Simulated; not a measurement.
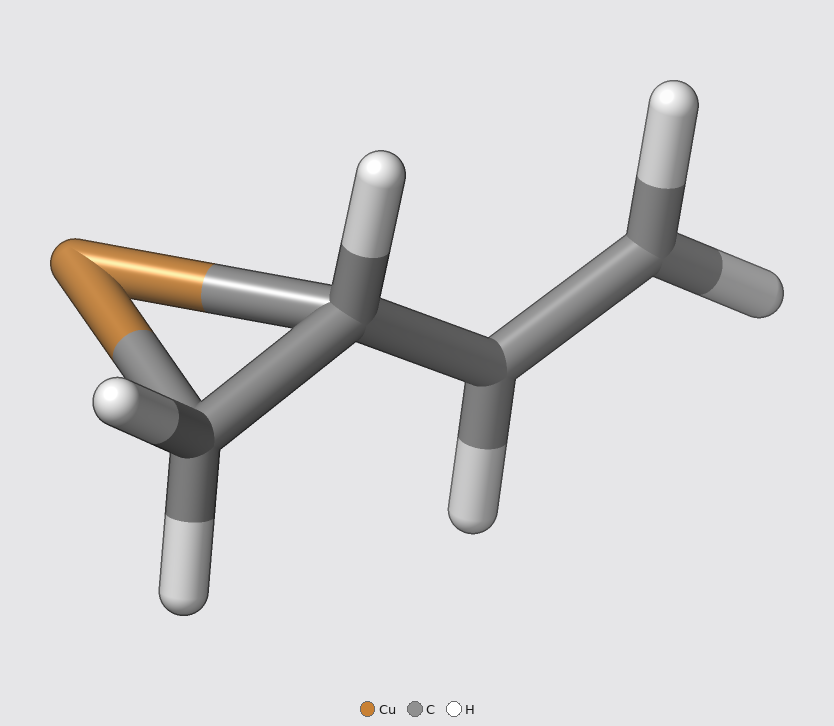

Simulated data, not a measurement (program: the program).

The species has charge +1 and is a spin singlet.

Q: Count the atoms of each element.

A: C₄H₆Cu⁺, 11 atoms: 4 carbon, 6 hydrogen and 1 copper.

Q: What is the point group of this geometry?

A: C1.

Cost: the run behind this (11 atoms in its input) needed 4.8 s on one NVIDIA H100 GPU, with 2 threads (processor not recorded). The GPU was shared with other jobs. The program was a development build.
